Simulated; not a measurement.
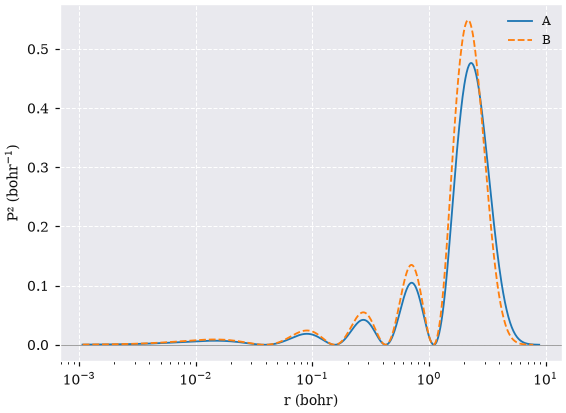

Two charge states of silver were computed: Ag²⁺ in [Kr] 4d8 5s1; Ag⁺ in [Kr] 4d9 5s1. Theory: scalar-relativistic Kohn-Sham, SCAN, spin-unpolarised, spherical densities, finite nucleus (computed with the in-house radial solver).

The plot shows P² of the 5s orbital in both runs (large components where relativistic).

### Assign A and B.

A is Ag⁺ in [Kr] 4d9 5s1 (⟨r⟩ = 2.70 bohr, eigenvalue −12.7 eV); B is Ag²⁺ in [Kr] 4d8 5s1 (⟨r⟩ = 2.45 bohr, eigenvalue −22.4 eV). Fewer electrons screen less, so the orbital shrinks.

Cost: of two timed runs behind this, the shorter took 0.09 s of wall time and the longer 0.1 s, on one thread (processor not recorded).
